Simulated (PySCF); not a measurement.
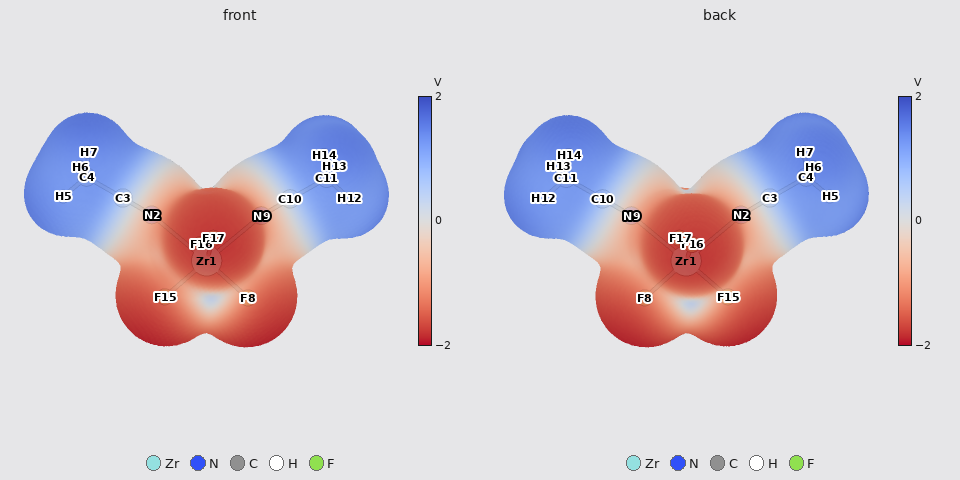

Figure. C4H6F4N2Zr. The electrostatic potential painted on the density surface at 0.001 e/bohr³, seen from the front and from behind; the colour scale runs from red (negative) to blue (positive).

Geometry: PBE0-D3(BJ)/def2-SVP; core potentials replace the inner electrons of Zr.

All numbers below come from CAM-B3LYP/def2-SVPD, SCF density, gas phase, scalar-relativistic core potentials on the heavy atoms (PySCF).

```yaml
atoms:
  - { symbol: Zr, position_ang: [-1.1214, 0.0185, -1.3866] }
  - { symbol: N, position_ang: [-1.6160, 0.0220, 1.0335] }
  - { symbol: C, position_ang: [-2.0208, 0.0971, 2.1094] }
  - { symbol: C, position_ang: [-2.5457, 0.1949, 3.4549] }
  - { symbol: H, position_ang: [-3.6287, 0.0058, 3.4409] }
  - { symbol: H, position_ang: [-2.3628, 1.2018, 3.8557] }
  - { symbol: H, position_ang: [-2.0606, -0.5478, 4.1039] }
  - { symbol: F, position_ang: [-0.8016, 0.0178, -3.2764] }
  - { symbol: N, position_ang: [1.3437, -0.0355, -1.3532] }
  - { symbol: C, position_ang: [2.4801, -0.1123, -1.5240] }
  - { symbol: C, position_ang: [3.9053, -0.2133, -1.7541] }
  - { symbol: H, position_ang: [4.1281, 0.0505, -2.7978] }
  - { symbol: H, position_ang: [4.2420, -1.2421, -1.5637] }
  - { symbol: H, position_ang: [4.4439, 0.4743, -1.0870] }
  - { symbol: F, position_ang: [-3.0372, 0.0502, -1.4538] }
  - { symbol: F, position_ang: [-0.6600, 1.8248, -0.8600] }
  - { symbol: F, position_ang: [-0.7167, -1.8073, -0.8815] }
```

### Where is the surface potential most negative and most positive?

The most negative region (about −1.9 V) lies over F8 and F15, the most positive (about +1.5 V) over H6, H7, H13 and H14.

Cost: the TDDFT CAM-B3LYP/def2-SVPD run behind this (17 atoms in its input) took 3.7 min of wall time on one thread of Arm Neoverse V1, with a peak memory of 1.8 GiB. The host was shared with other jobs.
